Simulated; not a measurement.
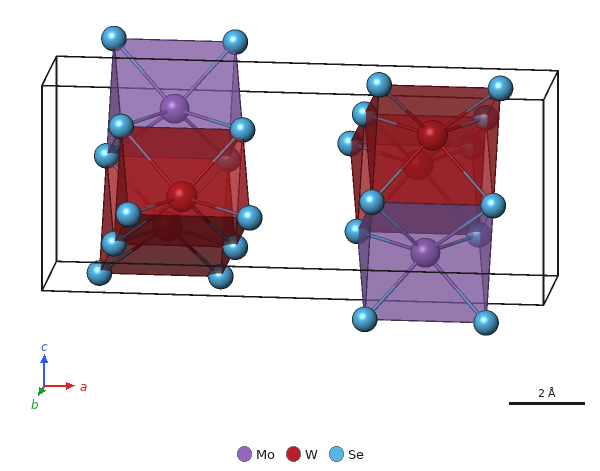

Fig. 1: The structure as given in the input (polyhedral view of the cell of the calculation, seen at an oblique angle; polyhedra are completed across the faces of the cell). An atom can appear more than once, as a periodic image.

MoWSe₄: geometry relaxation (part 1 of 2)

System: MoWSe₄ (Pmma, 12 atoms in the cell).
Method: DFT, PBE-D3(BJ), plane waves, PAW, no spin polarisation.

The structure was built on a prototype by a generator; it need not be a known phase.

### Input file
```yaml
crystal:
  lattice:
    - [13.58732707, 0.0, 0.0]
    - [0.0, 3.28371547, 0.0]
    - [0.0, 0.0, 5.68756203]
  atoms:
    - { symbol: Mo, position: [0.75, 0.5, 0.16666667] }
    - { symbol: W, position: [0.25, 0.0, 0.33333334] }
    - { symbol: Se, position: [0.87100079, 0.0, 0.33333334] }
    - { symbol: Se, position: [0.37100079, 0.5, 0.16666667] }
    - { symbol: Se, position: [0.62899921, 0.0, 0.33333334] }
    - { symbol: Se, position: [0.12899921, 0.5, 0.16666667] }
    - { symbol: W, position: [0.75, 0.0, 0.66666666] }
    - { symbol: Mo, position: [0.25, 0.5, 0.83333334] }
    - { symbol: Se, position: [0.87100079, 0.5, 0.83333334] }
    - { symbol: Se, position: [0.37100079, 0.0, 0.66666666] }
    - { symbol: Se, position: [0.62899921, 0.5, 0.83333334] }
    - { symbol: Se, position: [0.12899921, 0.0, 0.66666666] }
kpoints:
  mp_grid: { grid: [2, 8, 4] }
hamiltonian:
  xc: pbe
  dispersion: d3bj
scf:
  occupations: { method: fermi_dirac, width: 0.02 }
relax:
  f_tol: 0.005
  cell: {}
```

Run on 1 × NVIDIA H100 80GB HBM3, 2 threads of AMD EPYC (Zen 3), 144 GiB of memory available, shared host.

### What the program printed
```
Engine: dft, x86_64-unknown-linux-gnu
Pseudopotentials: kind: paw
Pseudopotential: Mo, paw, valence charge 14, recommended cutoff 420 eV (normal), Mo.paw
Pseudopotential: W, paw, valence charge 14, recommended cutoff 420 eV (normal), W.paw
Pseudopotential: Se, paw, valence charge 16, recommended cutoff 420 eV (normal), Se.paw
Functional definition: PBE
  parameter kappa = 0.804
  parameter beta = 0.06672455060314922
  exchange = pbe_x(kappa = kappa, mu = beta*pi^2/3)
  correlation = pbe_c(beta = beta)
Crystal: 12 atoms, lattice volume = 253.761 Å³
Basis set: ecut = 420 eV, 4985 PW (Γ), exchange–correlation on 192×48×80 points (8 copies of the dense FFT grid, shifted against one another)
Bands: 111, of which v1, the nominal top of the filled ones, is band 92 counted from 1 (91 counted from 0)
Symmetry: 8 space group operations
Space group: Pmma (ITA 51), of the structure as read, at distance tolerance 6.3e-5 Å
k-points: 30 of 64
Non-local potential: Mo, projectors of the file, l = 0: 3, l = 1: 2, l = 2: 2, l = 3: 1
Non-local potential: W, projectors of the file, l = 0: 3, l = 1: 2, l = 2: 2, l = 3: 1
Non-local potential: Se, projectors of the file, l = 0: 2, l = 1: 2, l = 2: 3, l = 3: 1
PAW form: soft (Blöchl's): semilocal exchange-correlation on the pseudo side does not see the compensation charge
PAW one-centre angular grid: Mo, 590 points (default); XC on 64 Gauss nodes
PAW one-centre angular grid: W, 590 points (default); XC on 64 Gauss nodes
PAW one-centre angular grid: Se, 590 points (default); XC on 64 Gauss nodes
Initial density: superposition of atomic densities (neutral atoms: chi_scale 0, normalization atom), corrected by the library's trained network
Initial wavefunctions: pseudopotential atomic-orbital guess
Functional: x = pbe(κ = 0.804, μ = 0.2195149727645171), c = pbe(β = 0.06672455060314922)
SCF iter   1: F=—  HF=-74446.925028 eV  |F-HF|=—  |Δ(HF+E_count)|=         —  Δρ=4.94e-3  dr2=4.02e-2  ethr=1.77e-3  ⟨swp⟩=6.0  Hψ=11487  notcnv=0  defer=21
preconditioner: auto → Resta (q_TF=auto, 2.586 Å⁻¹)  ε∞=6.2  [insulator: Δε(μ)=1.134 eV  Ē_g=8.696 eV  σ=0.020 eV  W_gap=1.00  n_scr=76 (ndim 8)  ℏωp=19.8 eV  f_vac=0.117  D(μ)=0.00/eV (n_scr^D=0)  ε∞_Penn≈6.2]
SCF iter   2: F=—  HF=-74446.940764 eV  |F-HF|=—  |Δ(HF+E_count)|=   1.57e-2  Δρ=2.90e-3  dr2=1.50e-2  ethr=2.19e-5  ⟨swp⟩=2.0  Hψ=5150  notcnv=0  defer=330
SCF iter   3: F=—  HF=-74446.945584 eV  |F-HF|=—  |Δ(HF+E_count)|=   4.82e-3  Δρ=1.78e-3  dr2=5.21e-3  ethr=8.13e-6  ⟨swp⟩=2.2  Hψ=3983  notcnv=0  defer=330
SCF iter   4: F=—  HF=-74446.948192 eV  |F-HF|=—  |Δ(HF+E_count)|=   2.61e-3  Δρ=3.37e-4  dr2=4.22e-4  ethr=2.83e-6  ⟨swp⟩=2.0  Hψ=4054  notcnv=0  defer=330
SCF iter   5: F=—  HF=-74446.948293 eV  |F-HF|=—  |Δ(HF+E_count)|=   1.01e-4  Δρ=1.16e-4  dr2=4.11e-5  ethr=2.29e-7  ⟨swp⟩=2.0  Hψ=3839  notcnv=0  defer=330
SCF iter   6: F=—  HF=-74446.948822 eV  |F-HF|=—  |Δ(HF+E_count)|=   5.29e-4  Δρ=3.58e-5  dr2=1.02e-5  ethr=2.23e-8  ⟨swp⟩=2.0  Hψ=5338  notcnv=0  defer=327
SCF iter   7: F=—  HF=-74446.948822 eV  |F-HF|=—  |Δ(HF+E_count)|=   8.01e-8  Δρ=1.80e-5  dr2=1.53e-6  ethr=5.52e-9  ⟨swp⟩=2.0  Hψ=5624  notcnv=0  defer=327
SCF iter   8: F=-74446.948823 eV  HF=-74446.948823 eV  |F-HF|=1.12e-7  |Δ(HF+E_count)|=   9.15e-7  Δρ=4.80e-6  dr2=5.94e-8  ethr=5.43e-11  ⟨swp⟩=3.1  Hψ=12970  notcnv=0
SCF 1 converged in 8 iterations: F = -74446.948823 eV  dr2 = 5.94e-8
  greatest PAW one-centre occupation: 1.000 electrons in one spin orbital (limit 2), on the Se atom at site 5 (counted from 0), in its partial waves of l = 2
relax step   1: F+E_penalty+E_count = -74446.94882308 eV  Δ(F+E_penalty+E_count) = +0.000e0 eV  max|allowed force component| = 7.466e-1 eV/Å  Δτ_max = 0.0000 Å  P = +2.104 GPa  Ω = 253.761 Å³  (8 SCF iters, dr2 threshold 1.00e-7 eV, accepted)
Crystal: 12 atoms, lattice volume = 233.003 Å³
Basis set: ecut = 420 eV, 4591 PW (Γ), exchange–correlation on 192×48×80 points (8 copies of the dense FFT grid, shifted against one another)
Initial density: handed on by an earlier stage of this run
Initial wavefunctions: those handed on with the density
iter 1 solved again at ethr=2.45e-4 eV; its pass at ethr=3.10e-3 eV (dr2=4.51e-1 eV) is discarded
SCF iter   1: F=—  HF=-74447.108480 eV  |F-HF|=—  |Δ(HF+E_count)|=         —  Δρ=1.24e-2  dr2=4.55e-1  ethr=2.45e-4  ⟨swp⟩=1.7  Hψ=14060  notcnv=0
preconditioner: auto → Resta (q_TF=auto, 2.623 Å⁻¹)  ε∞=6.7  [insulator: Δε(μ)=0.800 eV  Ē_g=8.616 eV  σ=0.020 eV  W_gap=1.00  n_scr=72 (ndim 8)  ℏωp=20.6 eV  f_vac=0.017  D(μ)=0.00/eV (n_scr^D=0)  ε∞_Penn≈6.7]
SCF iter   2: F=—  HF=-74447.022375 eV  |F-HF|=—  |Δ(HF+E_count)|=   8.61e-2  Δρ=6.85e-3  dr2=1.13e-1  ethr=2.45e-4  ⟨swp⟩=2.3  Hψ=4440  notcnv=0
SCF iter   3: F=—  HF=-74447.004977 eV  |F-HF|=—  |Δ(HF+E_count)|=   1.74e-2  Δρ=3.07e-3  dr2=6.17e-2  ethr=6.17e-5  ⟨swp⟩=3.4  Hψ=6901  notcnv=0
SCF iter   4: F=—  HF=-74446.997842 eV  |F-HF|=—  |Δ(HF+E_count)|=   7.14e-3  Δρ=1.18e-3  dr2=4.78e-3  ethr=3.35e-5  ⟨swp⟩=2.8  Hψ=4555  notcnv=0
SCF iter   5: F=—  HF=-74446.997297 eV  |F-HF|=—  |Δ(HF+E_count)|=   5.44e-4  Δρ=1.06e-3  dr2=6.27e-3  ethr=2.60e-6  ⟨swp⟩=2.0  Hψ=5154  notcnv=0
SCF iter   6: F=—  HF=-74446.997062 eV  |F-HF|=—  |Δ(HF+E_count)|=   2.36e-4  Δρ=1.54e-4  dr2=1.32e-4  ethr=2.60e-6  ⟨swp⟩=2.0  Hψ=3590  notcnv=0
SCF iter   7: F=—  HF=-74446.997227 eV  |F-HF|=—  |Δ(HF+E_count)|=   1.66e-4  Δρ=6.03e-5  dr2=1.06e-5  ethr=7.17e-8  ⟨swp⟩=2.0  Hψ=5970  notcnv=0
SCF iter   8: F=-74446.997235 eV  HF=-74446.997233 eV  |F-HF|=1.88e-6  |Δ(HF+E_count)|=   5.37e-6  Δρ=2.18e-5  dr2=1.10e-6  ethr=6.52e-10  ⟨swp⟩=3.0  Hψ=14865  notcnv=0
SCF 2 converged in 8 iterations: F = -74446.997235 eV  dr2 = 1.10e-6
  greatest PAW one-centre occupation: 1.000 electrons in one spin orbital (limit 2), on the Se atom at site 8 (counted from 0), in its partial waves of l = 2
relax step   2: F+E_penalty+E_count = -74446.99723468 eV  Δ(F+E_penalty+E_count) = -4.841e-2 eV  max|allowed force component| = 7.254e-1 eV/Å  Δτ_max = 0.1870 Å  P = -0.994 GPa  Ω = 233.003 Å³  energy of the carried Pulay correction = +3.358e-3 eV  (8 SCF iters, dr2 threshold 1.20e-6 eV, accepted)
Crystal: 12 atoms, lattice volume = 239.081 Å³
Basis set: ecut = 420 eV, 4643 PW (Γ), exchange–correlation on 192×48×80 points (8 copies of the dense FFT grid, shifted against one another)
iter 1 solved again at ethr=4.07e-5 eV; its pass at ethr=3.10e-3 eV (dr2=7.48e-2 eV) is discarded
SCF iter   1: F=—  HF=-74447.214936 eV  |F-HF|=—  |Δ(HF+E_count)|=         —  Δρ=3.75e-3  dr2=7.69e-2  ethr=4.07e-5  ⟨swp⟩=3.2  Hψ=17174  notcnv=0
preconditioner: auto → Resta (q_TF=auto, 2.612 Å⁻¹)  ε∞=6.6  [insulator: Δε(μ)=0.879 eV  Ē_g=8.611 eV  σ=0.020 eV  W_gap=1.00  n_scr=72 (ndim 8)  ℏωp=20.4 eV  f_vac=0.033  D(μ)=0.00/eV (n_scr^D=0)  ε∞_Penn≈6.6]
SCF iter   2: F=—  HF=-74447.202683 eV  |F-HF|=—  |Δ(HF+E_count)|=   1.23e-2  Δρ=2.15e-3  dr2=1.47e-2  ethr=4.07e-5  ⟨swp⟩=3.0  Hψ=4605  notcnv=0
SCF iter   3: F=—  HF=-74447.200240 eV  |F-HF|=—  |Δ(HF+E_count)|=   2.44e-3  Δρ=8.99e-4  dr2=5.71e-3  ethr=7.99e-6  ⟨swp⟩=2.8  Hψ=6606  notcnv=0
SCF iter   4: F=—  HF=-74447.199865 eV  |F-HF|=—  |Δ(HF+E_count)|=   3.75e-4  Δρ=3.73e-4  dr2=4.89e-4  ethr=3.10e-6  ⟨swp⟩=2.0  Hψ=4717  notcnv=0
SCF iter   5: F=—  HF=-74447.199192 eV  |F-HF|=—  |Δ(HF+E_count)|=   6.72e-4  Δρ=3.25e-4  dr2=5.98e-4  ethr=2.66e-7  ⟨swp⟩=2.0  Hψ=4672  notcnv=0
SCF iter   6: F=—  HF=-74447.199139 eV  |F-HF|=—  |Δ(HF+E_count)|=   5.36e-5  Δρ=4.70e-5  dr2=1.24e-5  ethr=2.66e-7  ⟨swp⟩=2.0  Hψ=3563  notcnv=0
SCF iter   7: F=—  HF=-74447.199144 eV  |F-HF|=—  |Δ(HF+E_count)|=   5.09e-6  Δρ=2.02e-5  dr2=1.62e-6  ethr=6.76e-9  ⟨swp⟩=2.0  Hψ=5799  notcnv=0
SCF iter   8: F=-74447.199144 eV  HF=-74447.199144 eV  |F-HF|=1.33e-7  |Δ(HF+E_count)|=   3.28e-7  Δρ=7.52e-6  dr2=1.71e-7  ethr=6.52e-10  ⟨swp⟩=4.1  Hψ=11691  notcnv=0
SCF 3 converged in 8 iterations: F = -74447.199144 eV  dr2 = 1.71e-7
relax step   3: F+E_penalty+E_count = -74447.19914439 eV  Δ(F+E_penalty+E_count) = -2.019e-1 eV  max|allowed force component| = 1.062e-1 eV/Å  Δτ_max = 0.0469 Å  P = -0.622 GPa  Ω = 239.081 Å³  energy of the carried Pulay correction = +2.346e-3 eV  (8 SCF iters, dr2 threshold 1.20e-6 eV, accepted)
Crystal: 12 atoms, lattice volume = 237.024 Å³
Basis set: ecut = 420 eV, 4631 PW (Γ), exchange–correlation on 192×48×80 points (8 copies of the dense FFT grid, shifted against one another)
iter 1 solved again at ethr=1.06e-6 eV; its pass at ethr=3.10e-3 eV (dr2=1.96e-3 eV) is discarded
SCF iter   1: F=—  HF=-74447.203906 eV  |F-HF|=—  |Δ(HF+E_count)|=         —  Δρ=8.82e-4  dr2=2.25e-3  ethr=1.06e-6  ⟨swp⟩=3.1  Hψ=16645  notcnv=0
preconditioner: auto → Resta (q_TF=auto, 2.616 Å⁻¹)  ε∞=6.6  [insulator: Δε(μ)=0.808 eV  Ē_g=8.641 eV  σ=0.020 eV  W_gap=1.00  n_scr=72 (ndim 8)  ℏωp=20.5 eV  f_vac=0.028  D(μ)=0.00/eV (n_scr^D=0)  ε∞_Penn≈6.6]
SCF iter   2: F=—  HF=-74447.204003 eV  |F-HF|=—  |Δ(HF+E_count)|=   9.64e-5  Δρ=4.96e-4  dr2=5.11e-4  ethr=1.06e-6  ⟨swp⟩=2.0  Hψ=3777  notcnv=0
SCF iter   3: F=—  HF=-74447.203928 eV  |F-HF|=—  |Δ(HF+E_count)|=   7.45e-5  Δρ=2.08e-4  dr2=2.04e-4  ethr=2.78e-7  ⟨swp⟩=2.0  Hψ=4352  notcnv=0
SCF iter   4: F=—  HF=-74447.203924 eV  |F-HF|=—  |Δ(HF+E_count)|=   3.64e-6  Δρ=1.04e-4  dr2=5.45e-5  ethr=1.11e-7  ⟨swp⟩=2.2  Hψ=4412  notcnv=0
SCF iter   5: F=—  HF=-74447.203925 eV  |F-HF|=—  |Δ(HF+E_count)|=   2.33e-7  Δρ=5.68e-5  dr2=1.32e-5  ethr=2.96e-8  ⟨swp⟩=2.0  Hψ=3620  notcnv=0
SCF iter   6: F=-74447.203927 eV  HF=-74447.203927 eV  |F-HF|=3.01e-7  |Δ(HF+E_count)|=   2.52e-6  Δρ=1.63e-5  dr2=1.15e-6  ethr=6.52e-10  ⟨swp⟩=3.8  Hψ=13952  notcnv=0
SCF 4 converged in 6 iterations: F = -74447.203927 eV  dr2 = 1.15e-6
  greatest PAW one-centre occupation: 1.000 electrons in one spin orbital (limit 2), on the Se atom at site 10 (counted from 0), in its partial waves of l = 2
relax step   4: F+E_penalty+E_count = -74447.20392748 eV  Δ(F+E_penalty+E_count) = -4.783e-3 eV  max|allowed force component| = 8.920e-3 eV/Å  Δτ_max = 0.0088 Å  P = +0.066 GPa  Ω = 237.024 Å³  energy of the carried Pulay correction = +2.686e-3 eV  (6 SCF iters, dr2 threshold 1.20e-6 eV, accepted)
Crystal: 12 atoms, lattice volume = 237.618 Å³
iter 1 solved again at ethr=1.39e-7 eV; its pass at ethr=3.10e-3 eV (dr2=2.56e-4 eV) is discarded
SCF iter   1: F=—  HF=-74447.203834 eV  |F-HF|=—  |Δ(HF+E_count)|=         —  Δρ=3.13e-4  dr2=2.22e-4  ethr=1.39e-7  ⟨swp⟩=3.1  Hψ=14956  notcnv=0
preconditioner: auto → Resta (q_TF=auto, 2.614 Å⁻¹)  ε∞=6.6  [insulator: Δε(μ)=0.821 eV  Ē_g=8.637 eV  σ=0.020 eV  W_gap=1.00  n_scr=72 (ndim 8)  ℏωp=20.4 eV  f_vac=0.030  D(μ)=0.00/eV (n_scr^D=0)  ε∞_Penn≈6.6]
SCF iter   2: F=—  HF=-74447.204180 eV  |F-HF|=—  |Δ(HF+E_count)|=   3.47e-4  Δρ=1.73e-4  dr2=6.27e-5  ethr=1.20e-7  ⟨swp⟩=2.0  Hψ=3672  notcnv=0
SCF iter   3: F=—  HF=-74447.204205 eV  |F-HF|=—  |Δ(HF+E_count)|=   2.48e-5  Δρ=9.53e-5  dr2=5.72e-5  ethr=3.41e-8  ⟨swp⟩=2.3  Hψ=5567  notcnv=0
SCF iter   4: F=—  HF=-74447.204200 eV  |F-HF|=—  |Δ(HF+E_count)|=   5.18e-6  Δρ=3.18e-5  dr2=3.20e-6  ethr=3.11e-8  ⟨swp⟩=1.6  Hψ=3416  notcnv=0
SCF iter   5: F=—  HF=-74447.204200 eV  |F-HF|=—  |Δ(HF+E_count)|=   3.82e-7  Δρ=1.81e-5  dr2=1.48e-6  ethr=1.74e-9  ⟨swp⟩=2.0  Hψ=4385  notcnv=0
SCF iter   6: F=—  HF=-74447.204200 eV  |F-HF|=—  |Δ(HF+E_count)|=   1.89e-9  Δρ=4.25e-6  dr2=1.28e-7  ethr=8.02e-10  ⟨swp⟩=2.3  Hψ=4525  notcnv=0
SCF iter   7: F=-74447.204200 eV  HF=-74447.204200 eV  |F-HF|=6.27e-9  |Δ(HF+E_count)|=   3.88e-8  Δρ=2.25e-6  dr2=1.94e-8  ethr=3.75e-11  ⟨swp⟩=4.0  Hψ=11704  notcnv=0
SCF 5 converged in 7 iterations: F = -74447.204200 eV  dr2 = 1.94e-8
relax step   5: F+E_penalty+E_count = -74447.20420036 eV  Δ(F+E_penalty+E_count) = -2.729e-4 eV  max|allowed force component| = 2.422e-3 eV/Å  Δτ_max = 0.0042 Å  P = +0.001 GPa  Ω = 237.618 Å³  energy of the carried Pulay correction = +2.587e-3 eV  (7 SCF iters, dr2 threshold 6.89e-8 eV, accepted)
Basis set: ecut = 420 eV, 4631 PW (Γ), exchange–correlation on 180×48×80 points (8 copies of the dense FFT grid, shifted against one another)
Initial wavefunctions: pseudopotential atomic-orbital guess (no wavefunctions were taken with the density)
iter 1 solved again at ethr=5.28e-8 eV; its pass at ethr=3.10e-3 eV (dr2=9.71e-5 eV) is discarded
SCF iter   1: F=—  HF=-74447.201348 eV  |F-HF|=—  |Δ(HF+E_count)|=         —  Δρ=1.10e-4  dr2=4.04e-6  ethr=5.28e-8  ⟨swp⟩=3.9  Hψ=21291  notcnv=0
preconditioner: auto → Resta (q_TF=auto, 2.614 Å⁻¹)  ε∞=6.6  [insulator: Δε(μ)=0.821 eV  Ē_g=8.637 eV  σ=0.020 eV  W_gap=1.00  n_scr=72 (ndim 8)  ℏωp=20.4 eV  f_vac=0.031  D(μ)=0.00/eV (n_scr^D=0)  ε∞_Penn≈6.6]
SCF iter   2: F=—  HF=-74447.201764 eV  |F-HF|=—  |Δ(HF+E_count)|=   4.16e-4  Δρ=5.79e-5  dr2=1.19e-6  ethr=2.20e-9  ⟨swp⟩=2.0  Hψ=5720  notcnv=0
SCF iter   3: F=—  HF=-74447.201765 eV  |F-HF|=—  |Δ(HF+E_count)|=   8.16e-7  Δρ=1.23e-5  dr2=1.52e-7  ethr=6.48e-10  ⟨swp⟩=2.0  Hψ=6090  notcnv=0
SCF iter   4: F=—  HF=-74447.201765 eV  |F-HF|=—  |Δ(HF+E_count)|=   1.24e-8  Δρ=2.89e-6  dr2=1.78e-8  ethr=8.24e-11  ⟨swp⟩=2.9  Hψ=5874  notcnv=0
SCF iter   5: F=—  HF=-74447.201765 eV  |F-HF|=—  |Δ(HF+E_count)|=   2.79e-9  Δρ=9.76e-7  dr2=2.10e-9  ethr=9.68e-12  ⟨swp⟩=2.0  Hψ=3742  notcnv=0
SCF iter   6: F=—  HF=-74447.201765 eV  |F-HF|=—  |Δ(HF+E_count)|=  6.69e-10  Δρ=7.18e-7  dr2=3.21e-9  ethr=1.14e-12  ⟨swp⟩=2.0  Hψ=4652  notcnv=0
SCF iter   7: F=—  HF=-74447.201765 eV  |F-HF|=—  |Δ(HF+E_count)|=  2.18e-10  Δρ=1.75e-7  dr2=1.42e-10  ethr=1.14e-12  ⟨swp⟩=2.0  Hψ=3555  notcnv=0
SCF iter   8: F=-74447.201765 eV  HF=-74447.201765 eV  |F-HF|=0.00e0  |Δ(HF+E_count)|=  1.16e-10  Δρ=4.72e-8  dr2=9.80e-12  ethr=1.00e-12  ⟨swp⟩=4.0  Hψ=9933  notcnv=0
SCF 6 converged in 8 iterations: F = -74447.201765 eV  dr2 = 9.80e-12
relax step   6: F+E_penalty+E_count = -74447.20176496 eV  Δ(F+E_penalty+E_count) = +2.435e-3 eV  max|allowed force component| = 2.427e-3 eV/Å  Δτ_max = 0.0000 Å  P = -0.000 GPa  Ω = 237.618 Å³  stress off target by 2.31e-3 GPa  SCF on the basis re-selected at this cell (its energy is not comparable with the rows above)  (8 SCF iters)
```

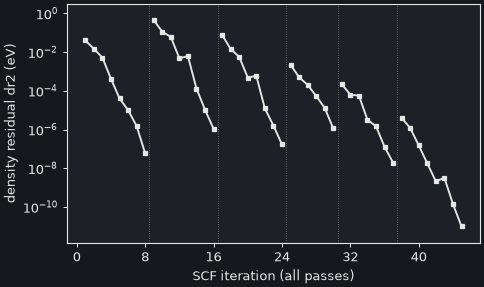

Fig. 2: Convergence of the self-consistent field: density residual dr2 against the SCF iteration. The dotted lines part the SCF passes of the relaxation: geometry steps, rejected trials and re-solves on a re-selected basis. The 6 passes take 6 to 8 iterations each, 45 in all.

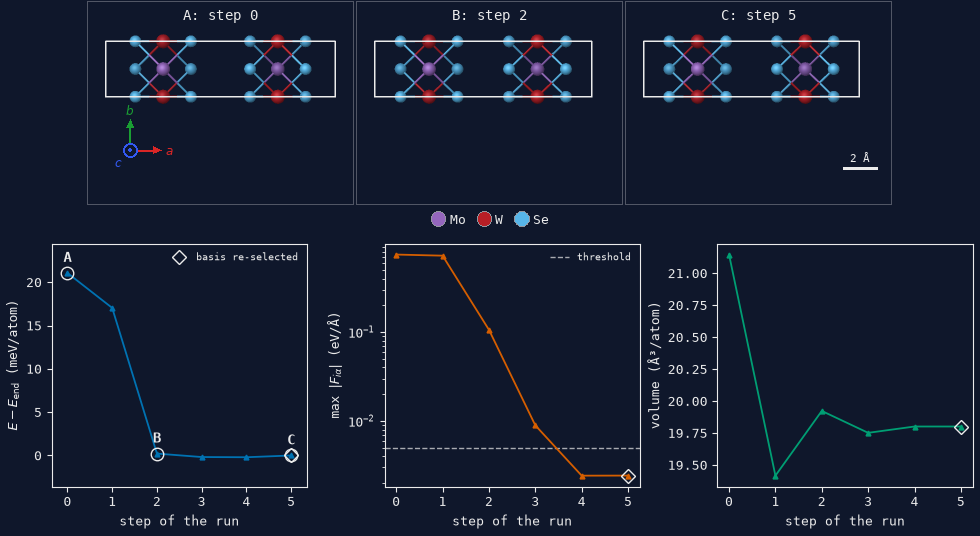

Fig. 3: Frames of the relaxation (ball-and-stick view of the cell of the calculation, along the c axis) above the curves, on which the letters mark them (the first geometry is step 0 here and step 1 in the log).

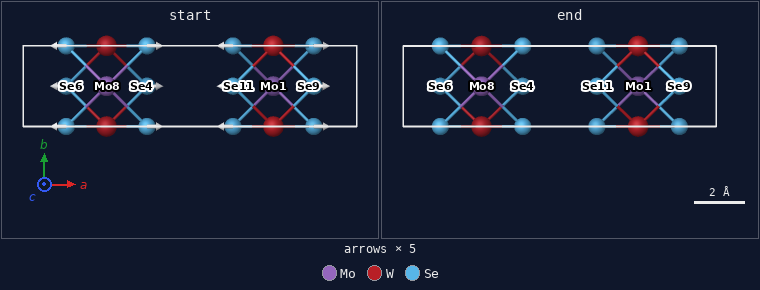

Fig. 4: Before (left) and after (right) the relaxation, at one scale (ball-and-stick view of the cell of the calculation, along the c axis). The white arrows give the displacements (without the part carried along by the change of the cell), magnified 5 times. The largest moves relative to the cell, 0.14 Å, are those of 8 atoms (Se3, Se4, Se5, Se6 and others). Largest moves by element: Se 0.14 Å, Mo 0.01 Å, W 0.01 Å. The volume changes by −6.4 %, with a 13.587 → 12.759 Å (−6.1 %), b 3.284 → 3.279 Å (−0.2 %), c 5.688 → 5.680 Å (−0.1 %). Distances before and after: Mo1–Se11 2.509 → 2.532 Å, Se3–W7 2.509 → 2.528 Å. The space group stays Pmma (No. 51). Over 4 geometry steps the energy falls by 21.3 meV per atom. The largest force component goes from 0.75 to 0.0024 eV/Å. Pressure: 2.10 GPa at the start and 0.00 GPa at the end. A last SCF at the same geometry on a re-selected plane-wave basis shifts the energy by +0.2 meV per atom. (Atoms are counted from 1 in the order of the input.)

Run time: the PBE-D3(BJ) relaxation behind this (12 atoms in its input) took 14 s on one NVIDIA H100 GPU, with 2 threads of AMD EPYC 7R13 (Zen 3). The machine was shared, so the time is rough. The program was a development build.
